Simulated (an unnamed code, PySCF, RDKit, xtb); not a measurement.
# AlSiH3F2: a search for the lowest isomer, part 2 of 2

Given the formula AlSiH3F2 and nothing else, which arrangement of the atoms is the most stable in the gas at 298.15 K, and what are its properties?

xtb, the unnamed code and PySCF; isolated molecules. Earlier steps stand in the parts before.

**11. Putting it together**

Energies in kcal/mol from c953a; G adds the thermal terms to the CCSD(T)/def2-TZVP energy. The columns left of the relaxed level are at the tight-binding geometries.

```csv
label,SMILES,spin,GFN2-xTB,HF/STO-3G,r2SCAN-D4/def2-SVP,B3LYP-D3(BJ)/def2-SVP,HF/def2-TZVP,MP2/def2-TZVP,CCSD(T)/def2-TZVP,G,share at equilibrium,T1
c953a,[F][Al]([F])[SiH3],singlet,0.0,0.0,0.0,0.0,0.0,0.0,0.0,0.0,100.0 %,0.014
c310a,[F][AlH][SiH2]F,singlet,17.0,25.0,25.2,21.5,17.5,20.6,20.3,20.8,< 0.1 %,0.013
```

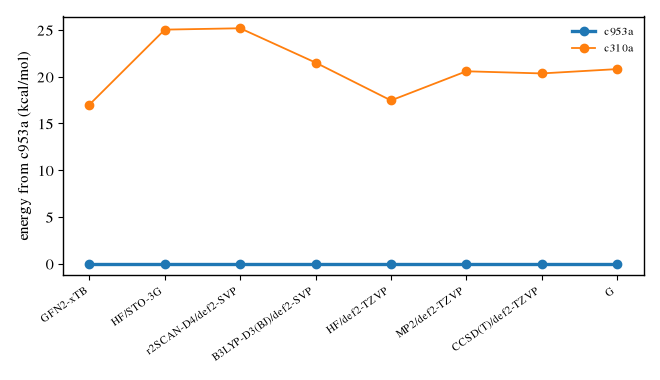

The finalists at each level, measured from c953a.

Lowest found: c953a, `[F][Al]([F])[SiH3]`, a singlet of point group Cs. Bond lengths: Al1–F2 1.662 Å, Al1–F3 1.662 Å, Al1–Si4 2.428 Å, Si4–H5 1.493 Å, Si4–H6 1.491 Å, Si4–H7 1.493 Å. Angles: F2–Al1–F3 116.2°, F2–Al1–Si4 121.1°, F3–Al1–Si4 122.7°, Al1–Si4–H5 109.8°, Al1–Si4–H6 110.9°, Al1–Si4–H7 109.8°, H5–Si4–H6 109.1°, H5–Si4–H7 108.2°, H6–Si4–H7 109.0°.

```xyz
7

Al   -2.3203   -0.7173   -1.2400
F    -3.6797    0.1337   -1.6760
F    -1.6808   -1.7210   -2.3997
Si   -1.3480   -0.4835    0.9730
H    -2.3584   -0.8475    2.0104
H    -0.1544   -1.3639    1.1258
H    -0.9385    0.9350    1.1972
```

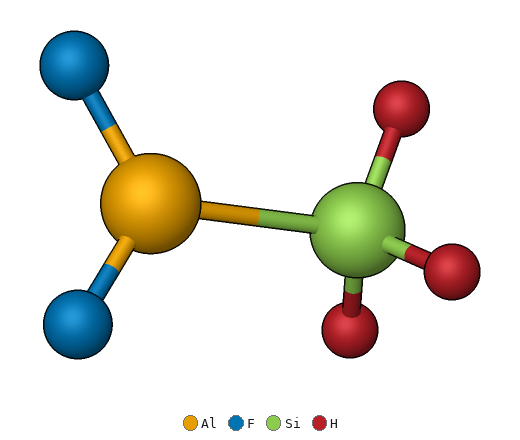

The lowest structure found, seen from a chosen angle (aluminium amber, fluorine blue, silicon green, hydrogen red).

**12. Density, orbitals and dipole (PBE0/def2-TZVPD)**

input.yaml reads:

```yaml
crystal:
  periodic: [false, false, false]
  atoms:
    - symbol: Al
      position_ang: [-2.320322, -0.717307, -1.239951]
    - symbol: F
      position_ang: [-3.679727, 0.133742, -1.675965]
    - symbol: F
      position_ang: [-1.680805, -1.721002, -2.399668]
    - symbol: Si
      position_ang: [-1.348038, -0.483462, 0.972979]
    - symbol: H
      position_ang: [-2.358409, -0.847481, 2.010448]
    - symbol: H
      position_ang: [-0.154437, -1.363918, 1.125816]
    - symbol: H
      position_ang: [-0.938491, 0.934988, 1.197190]
basis:
  gaussian: {orbitals: def2-TZVPD}
output: {forces: true, orbitals: {seedname: orbitals}}
hamiltonian: {xc: {name: PBE0}}
magnetization: {spin_polarized: false}
```

Started as:

```console
dft run input.yaml --threads 1 --pin off --max-ram 2610MiB --events-out events.jsonl --progress --plain --runs-dir runs
```

Log, shortened:

```text
Warning: RAYON_NUM_THREADS=1 ignored (pool sized by the plan → 1); use --threads N
Functional definition: PBE0
  name "PBE0"
[...]
1137 factors; their error is unknown
[...]
mean field -19952.49960196 eV, -733.2408360820 hartree, gradient 7.0e-5 eV, S^2 0.000000; 0 other end points of the search recorded, 0 dependent functions left out
[...]
reference -19952.49964553 eV, -733.2408376831 hartree; 24, 24 occupied and 169, 169 virtual orbitals, 1137 factors
Total energy: -19952.49964553 eV, -733.2408376831 hartree
Atom 0 at    -2.320322    -0.717307    -1.239951 Å, force    -0.239566    -0.046988    -0.523345 eV/Å
Atom 1 at    -3.679727     0.133742    -1.675965 Å, force     0.405294    -0.245053     0.149795 eV/Å
Atom 2 at    -1.680805    -1.721002    -2.399668 Å, force    -0.174125     0.294068     0.362982 eV/Å
Atom 3 at    -1.348038    -0.483462     0.972979 Å, force     0.051613     0.018900     0.130981 eV/Å
Atom 4 at    -2.358409    -0.847481     2.010448 Å, force     0.061717     0.018593    -0.078578 eV/Å
Atom 5 at    -0.154437    -1.363918     1.125816 Å, force    -0.076833     0.054508    -0.014342 eV/Å
Atom 6 at    -0.938491     0.934988     1.197190 Å, force    -0.028099    -0.094028    -0.027494 eV/Å
Dipole moment:     0.180536     0.033895     0.391228 e Å
```

Run time: 9.9 s. Hardware: 1 thread of AMD EPYC 7R43 (Zen 3), shared host.

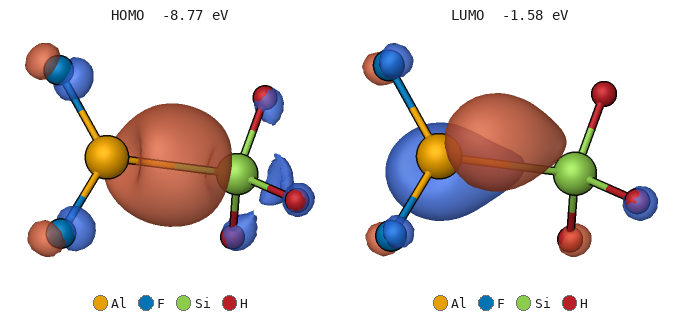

Frontier orbitals of this run, surfaces at ±0.2 Å^-3/2.

**13. Frequencies after a tight-binding relaxation (GFN2-xTB)**

start.xyz reads:

```xyz
7
c953a
Al    -2.320322    -0.717307    -1.239951
F     -3.679727     0.133742    -1.675965
F     -1.680805    -1.721002    -2.399668
Si    -1.348038    -0.483462     0.972979
H     -2.358409    -0.847481     2.010448
H     -0.154437    -1.363918     1.125816
H     -0.938491     0.934988     1.197190
```

Started as:

```console
xtb start.xyz --gfn 2 --ohess tight
```

Log, shortened:

```text
* xtb version 6.7.1
[...]
          :  # basis functions                  31          :
[...]
          :  # electrons                        24          :
[...]
          :  Hamiltonian                  GFN2-xTB          :
[...]
          :  net charge                          0          :
          :  unpaired electrons                  0          :
[...]
   *** convergence criteria satisfied after 12 iterations ***
[...]
   *** GEOMETRY OPTIMIZATION CONVERGED AFTER 10 ITERATIONS ***
[...]
   *** convergence criteria satisfied after 3 iterations ***
[...]
         ::                     SUMMARY                     ::
         :::::::::::::::::::::::::::::::::::::::::::::::::::::
         :: total energy             -13.968143375604 Eh    ::
         :: gradient norm              0.000056832180 Eh/a0 ::
         :: HOMO-LUMO gap              4.052667220176 eV    ::
         ::.................................................::
         :: SCC energy               -14.026833948884 Eh    ::
         :: -> isotropic ES            0.058654682357 Eh    ::
         :: -> anisotropic ES          0.002285140179 Eh    ::
         :: -> anisotropic XC         -0.000599011354 Eh    ::
         :: -> dispersion             -0.003138049155 Eh    ::
         :: repulsion energy           0.058690573279 Eh    ::
         :: add. restraining           0.000000000000 Eh    ::
         :: total charge               0.000000000000 e     ::
         :::::::::::::::::::::::::::::::::::::::::::::::::::::
[...]
        12        2.0000           -0.3988038             -10.8520 (HOMO)
        13                         -0.2498710              -6.7993 (LUMO)
[...]
     #   Z          covCN         q      C6AA      α(0)
     1  13 Al       2.250     0.399   117.459    23.845
     2   9 F        0.672    -0.272    12.021     4.093
     3   9 F        0.672    -0.271    12.018     4.092
     4  14 Si       3.652     0.407    99.818    19.154
     5   1 H        0.915    -0.088     5.147     3.549
     6   1 H        0.915    -0.088     5.168     3.556
     7   1 H        0.915    -0.087     5.146     3.548
[...]
          | TOTAL ENERGY              -13.968143375604 Eh   |
          | TOTAL ENTHALPY            -13.932568284362 Eh   |
          | TOTAL FREE ENERGY         -13.972522825586 Eh   |
          | GRADIENT NORM               0.000056933221 Eh/α |
[...]
```

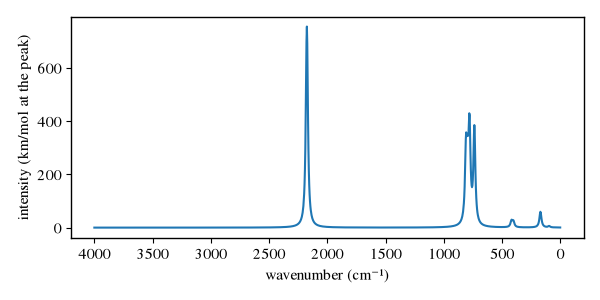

Harmonic infrared spectrum, unscaled, lines broadened by 10 cm⁻¹.

**14. Electronic excitations (TD-PBE0/def2-SVPD)**

An in-house driver calls PySCF's response routines at TD-PBE0/def2-SVPD; it has no typed input.

Log:

```text
coarse grid: 7280 points
cycle   1  E = -732.6182858482  dE = -7.916e-02  |g| = 7.631e-01  |ddm| = 2.617e+00
cycle   2  E = -732.4036151619  dE =  2.147e-01  |g| = 1.380e+00  |ddm| = 1.485e+00
cycle   3  E = -732.7255154137  dE = -3.219e-01  |g| = 1.752e-02  |ddm| = 9.099e-01
cycle   4  E = -732.7256053063  dE = -8.989e-05  |g| = 8.397e-03  |ddm| = 6.165e-02
cycle   5  E = -732.7256282539  dE = -2.295e-05  |g| = 9.993e-04  |ddm| = 1.424e-02
cycle   6  E = -732.7256286321  dE = -3.782e-07  |g| = 3.642e-04  |ddm| = 2.119e-03
final grid: 63144 points
cycle   7  E = -732.8204735905  dE = -1.116e-05  |g| = 1.140e-03  |ddm| = 1.924e-02
cycle   8  E = -732.8204736103  dE = -1.985e-08  |g| = 1.179e-03  |ddm| = 2.241e-03
cycle   9  E = -732.8204738354  dE = -2.251e-07  |g| = 3.171e-04  |ddm| = 9.598e-04
cycle  10  E = -732.8204738517  dE = -1.632e-08  |g| = 4.195e-05  |ddm| = 2.358e-04
cycle  11  E = -732.8204738522  dE = -4.376e-10  |g| = 1.667e-05  |ddm| = 8.369e-05
converged SCF energy = -732.8204738522

Static polarisability (au): isotropic 54.984, principal 49.130 50.747 65.076

Singlet excitations
state   eV       nm        f      main configurations
  1   6.2267    199.1   0.08805   H->L 0.97
  2   6.9301    178.9   0.32171   H->L+1 0.94
  3   7.3957    167.6   0.10081   H->L+2 0.83
  4   7.4458    166.5   0.00787   H-1->L 0.95
  5   7.7466    160.0   0.07697   H-2->L 0.78
  6   8.1740    151.7   0.01578   H-1->L+1 0.95
  7   8.1921    151.3   0.04910   H-2->L+1 0.96
  8   8.3981    147.6   0.08800   H->L+3 0.77, H-1->L+2 0.08

Triplet excitations (Tamm-Dancoff, eV): 4.8733 5.9025 6.2053
```

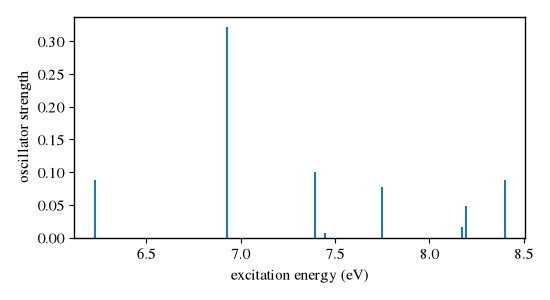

Vertical excitations as sticks.

The roots found:

```csv
excited state,energy (eV),strength
1,6.227,0.0881
2,6.930,0.3217
3,7.396,0.1008
4,7.446,0.0079
5,7.747,0.0770
6,8.174,0.0158
7,8.192,0.0491
8,8.398,0.0880
```

**15. NMR shieldings (GIAO PBE0/pcSseg-1)**

An in-house driver calls PySCF's response routines at GIAO PBE0/pcSseg-1; it has no typed input.

Log:

```text
coarse grid: 7280 points
cycle   1  E = -732.9426669516  dE = -5.070e-02  |g| = 8.346e-01  |ddm| = 2.329e+00
cycle   2  E = -732.7316184764  dE =  2.110e-01  |g| = 1.454e+00  |ddm| = 1.403e+00
cycle   3  E = -733.0592577558  dE = -3.276e-01  |g| = 1.842e-02  |ddm| = 9.076e-01
cycle   4  E = -733.0593315880  dE = -7.383e-05  |g| = 8.976e-03  |ddm| = 3.931e-02
cycle   5  E = -733.0593465629  dE = -1.497e-05  |g| = 1.432e-03  |ddm| = 1.034e-02
cycle   6  E = -733.0593470185  dE = -4.556e-07  |g| = 3.698e-04  |ddm| = 1.953e-03
final grid: 63144 points
cycle   7  E = -733.0936266282  dE = -1.936e-05  |g| = 1.708e-03  |ddm| = 7.441e-03
cycle   8  E = -733.0936268137  dE = -1.855e-07  |g| = 9.956e-04  |ddm| = 1.665e-03
cycle   9  E = -733.0936269240  dE = -1.103e-07  |g| = 4.339e-04  |ddm| = 8.742e-04
cycle  10  E = -733.0936269503  dE = -2.634e-08  |g| = 5.785e-05  |ddm| = 2.379e-04
cycle  11  E = -733.0936269510  dE = -6.529e-10  |g| = 1.656e-05  |ddm| = 7.921e-05
converged SCF energy = -733.0936269510

GIAO shielding tensors (ppm)
atom      isotropic    diamagn.    paramagn.     s11        s22        s33       span
  0 Al     447.182     791.674    -344.492    391.358    420.362    529.828    138.470
  1 F      300.769     468.365    -167.596    192.429    282.010    427.867    235.438
  2 F      300.620     470.085    -169.465    191.436    282.220    428.205    236.769
  3 Si     487.455     880.745    -393.290    470.293    485.289    506.782     36.488
  4 H       28.021      28.074      -0.053     24.994     25.661     33.409      8.415
  5 H       28.095      29.812      -1.717     24.924     25.769     33.590      8.666
  6 H       28.019      29.796      -1.778     24.999     25.655     33.402      8.404
```

Isotropic shieldings, averaged over atoms that the bond graph makes equivalent (absolute, not shifts):

```csv
atoms,shielding (ppm)
Al1,447.2
"F2, F3",300.7
Si4,487.5
"H5, H6, H7",28.04
```

**16. The cation at the same geometry (PBE0/def2-TZVPD)**

input.yaml reads:

```yaml
basis:
  gaussian:
    orbitals: def2-TZVPD
crystal:
  periodic: [false, false, false]
  atoms:
    - {symbol: Al, position_ang: [-2.320322, -0.717307, -1.239951]}
    - {symbol: F, position_ang: [-3.679727, 0.133742, -1.675965]}
    - {symbol: F, position_ang: [-1.680805, -1.721002, -2.399668]}
    - {symbol: Si, position_ang: [-1.348038, -0.483462, 0.972979]}
    - {symbol: H, position_ang: [-2.358409, -0.847481, 2.010448]}
    - {symbol: H, position_ang: [-0.154437, -1.363918, 1.125816]}
    - {symbol: H, position_ang: [-0.938491, 0.934988, 1.197190]}
total_charge: 1
hamiltonian:
  xc: {name: PBE0}
magnetization:
  spin_polarized: true
  initial_magnetization: 1
```

Started as:

```console
dft run input.yaml --threads 1 --pin off --max-ram 2610MiB --events-out events.jsonl --progress --plain --runs-dir runs
```

Log:

```text
Warning: RAYON_NUM_THREADS=1 ignored (pool sized by the plan → 1); use --threads N
[... 2 set-up lines as earlier in the session ...]
  parameter a = 0.25
  parameter kappa = 0.804
  parameter beta = 0.06672455060314922
  exchange = (1 - a)*pbe_x(kappa = kappa, mu = beta*pi^2/3) + a*exact_x
  correlation = pbe_c(beta = beta)
1137 factors; their error is unknown
mean field evaluation 1: about -19928.3462 eV, gradient 6.8e1 eV
mean field evaluation 2: about -19826.8769 eV, gradient 1.7e2 eV
mean field evaluation 4: about -19941.4276 eV, gradient 4.5e0 eV
mean field evaluation 8: about -19941.5132 eV, gradient 2.3e-1 eV
mean field evaluation 16: about -19941.5447 eV, gradient 2.4e-4 eV
mean field -19941.54474317 eV, -732.8382524471 hartree, gradient 4.7e-5 eV, S^2 0.753645; 0 other end points of the search recorded, 0 dependent functions left out
reference -19941.54478271 eV, -732.8382539000 hartree; 24, 23 occupied and 169, 170 virtual orbitals, 1137 factors
Total energy: -19941.54478271 eV, -732.8382539000 hartree
```

It took 13 s on 1 thread of AMD EPYC 7R43 (Zen 3), shared host; peak memory 0.52 GiB.

Difference from the parent: 10.95 eV.

**17. The anion at the same geometry (PBE0/def2-TZVPD)**

input.yaml, as its differences from that of step 16:

```diff
@@ -1,4 +1 @@
-basis:
-  gaussian:
-    orbitals: def2-TZVPD
 crystal:
@@ -13,7 +10,7 @@
     - {symbol: H, position_ang: [-0.938491, 0.934988, 1.197190]}
-total_charge: 1
-hamiltonian:
-  xc: {name: PBE0}
-magnetization:
-  spin_polarized: true
-  initial_magnetization: 1
+basis:
+  gaussian: {orbitals: def2-TZVPD}
+total_charge: -1
+magnetization: {spin_polarized: true, initial_magnetization: 1}
+hamiltonian: {xc: {name: PBE0}}
+scf: {lower_state_search: off}
```

Started as:

```console
dft run input.yaml --threads 1 --pin off --max-ram 2610MiB --events-out events.jsonl --progress --plain --runs-dir runs
```

Log, shortened:

```text
Warning: RAYON_NUM_THREADS=1 ignored (pool sized by the plan → 1); use --threads N
[... 2 set-up lines as earlier in the session ...]
[...]
1137 factors; their error is unknown
[...]
mean field -19952.48179143 eV, -733.2401815571 hartree, gradient 2.8e-6 eV, S^2 0.758665; 0 other end points of the search recorded, 0 dependent functions left out
reference -19952.48183924 eV, -733.2401833142 hartree; 25, 24 occupied and 168, 169 virtual orbitals, 1137 factors
Total energy: -19952.48183924 eV, -733.2401833142 hartree
Checks for a lower state left out: stability, starts, cluster_reference, orbital_swaps, neighbouring_geometries, increment
```

Run time: 10 s. Hardware: 1 thread of AMD EPYC 7R43 (Zen 3), shared host.

Parent less the species with the added electron: -0.02 eV. The extra electron isn't bound at this geometry, so the number measures the basis, not the molecule.

**18. The triplet at the same geometry (PBE0/def2-TZVPD)**

input.yaml, as its differences from that of step 17:

```diff
@@ -12,5 +12,3 @@
   gaussian: {orbitals: def2-TZVPD}
-total_charge: -1
-magnetization: {spin_polarized: true, initial_magnetization: 1}
+magnetization: {spin_polarized: true, initial_magnetization: 2}
 hamiltonian: {xc: {name: PBE0}}
-scf: {lower_state_search: off}
```

Started as:

```console
dft run input.yaml --threads 1 --pin off --max-ram 2610MiB --events-out events.jsonl --progress --plain --runs-dir runs
```

Log, shortened:

```text
Warning: RAYON_NUM_THREADS=1 ignored (pool sized by the plan → 1); use --threads N
[... 7 set-up lines as earlier in the session ...]
1137 factors; their error is unknown
mean field evaluation 1: about -19943.5230 eV, gradient 3.7e1 eV
mean field evaluation 2: about -19929.6095 eV, gradient 7.6e1 eV
mean field evaluation 4: about -19947.6547 eV, gradient 2.4e0 eV
mean field evaluation 8: about -19947.7126 eV, gradient 9.4e-2 eV
mean field evaluation 16: about -19947.7128 eV, gradient 2.6e-4 eV
mean field -19947.71275986 eV, -733.0649228796 hartree, gradient 3.5e-5 eV, S^2 2.003789; 4 other end points of the search recorded, 0 dependent functions left out
reference -19947.71280465 eV, -733.0649245253 hartree; 25, 23 occupied and 168, 170 virtual orbitals, 1137 factors
Total energy: -19947.71280465 eV, -733.0649245253 hartree
```

It took 16 s on 1 thread of AMD EPYC 7R43 (Zen 3), shared host; peak memory 0.53 GiB.

It lies 4.79 eV above the singlet.

**19. Stability of the closed-shell solution (PBE0/def2-SVP)**

input.xyz reads:

```xyz
7

Al    -2.320322    -0.717307    -1.239951
F     -3.679727     0.133742    -1.675965
F     -1.680805    -1.721002    -2.399668
Si    -1.348038    -0.483462     0.972979
H     -2.358409    -0.847481     2.010448
H     -0.154437    -1.363918     1.125816
H     -0.938491     0.934988     1.197190
```

run.py reads:

```python
from pyscf import gto, dft

mol = gto.M(
    atom='input.xyz',
    verbose=3,
    spin=0,
    max_memory=1860,
    basis='def2-svp',
)

myscf = dft.RKS(mol)
myscf.xc = 'pbe0'
myscf = myscf.density_fit(auxbasis='def2-universal-jkfit')
myscf.grids.level = 3
myscf.max_cycle = 100
myscf.kernel()
if not myscf.converged:
    myscf = myscf.newton().run(myscf.mo_coeff, myscf.mo_occ)

energy = myscf.e_tot
print('Final energy', energy)
mo_i, mo_e, stable_i, stable_e = myscf.stability(internal=True, external=True, return_status=True)
print('stable: internal', stable_i, 'external', stable_e)
```

Started as:

```console
OMP_NUM_THREADS=1 python run.py
```

Log:

```text
converged SCF energy = -732.795488571251
Final energy -732.7954885712512
<class 'pyscf.df.df_jk.DFRKS'> wavefunction is stable in the internal stability analysis
<class 'pyscf.df.df_jk.DFRKS'> wavefunction is stable in the real -> complex stability analysis
<class 'pyscf.df.df_jk.DFRKS'> wavefunction is stable in the RHF/RKS -> UHF/UKS stability analysis
stable: internal True external True
```

**20. Results**

This closing draws on all 2 parts.

| quantity | value |
| --- | --- |
| lowest structure found | [F][Al]([F])[SiH3], singlet, Cs |
| next finalist | [F][AlH][SiH2]F, singlet, 20.8 kcal/mol higher in G |
| share at equilibrium, among the finalists | 100.0 % |
| funnel | 23 starts, 20 minima at GFN2-xTB, 12 screening runs, 3 relaxed, 2 ranked |
| harmonic wavenumbers, lowest and highest (B3LYP-D3(BJ)/def2-SVP) | 11 and 2231 cm⁻¹ |
| rotational constants, same geometry | 0.2068, 0.08255, 0.06024 cm⁻¹ |
| dipole moment (PBE0/def2-TZVPD) | 2.08 D |
| HOMO energy (PBE0/def2-TZVPD) | -8.77 eV |
| LUMO energy (PBE0/def2-TZVPD) | -1.58 eV |
| HOMO–LUMO gap (PBE0/def2-TZVPD) | 7.19 eV |
| lowest excitation (TD-PBE0/def2-SVPD) | 6.23 eV (f = 0.088) |
| strongest of the states computed, same level | 6.93 eV (f = 0.322) |
| lowest triplet excitation, same level, Tamm-Dancoff | 4.87 eV |
| vertical ionisation energy | 10.95 eV |
| vertical electron affinity | -0.02 eV (unbound: the value depends on the basis) |
| vertical triplet less singlet | +4.79 eV |

In words: The lowest structure found is `[F][Al]([F])[SiH3]`. Among the finalists first place is clear (20.8 kcal/mol); structures outside the list aren't covered. GFN2-xTB, HF/STO-3G, r2SCAN-D4/def2-SVP, B3LYP-D3(BJ)/def2-SVP, HF/def2-TZVP and MP2/def2-TZVP already put its bonding pattern lowest among the structures in one piece. 2 minima inside the window were never screened. Lowest found is not proven lowest: the search is finite, and each finalist counts with one conformer. Patterns outside the rules of the enumeration were met only by chance.
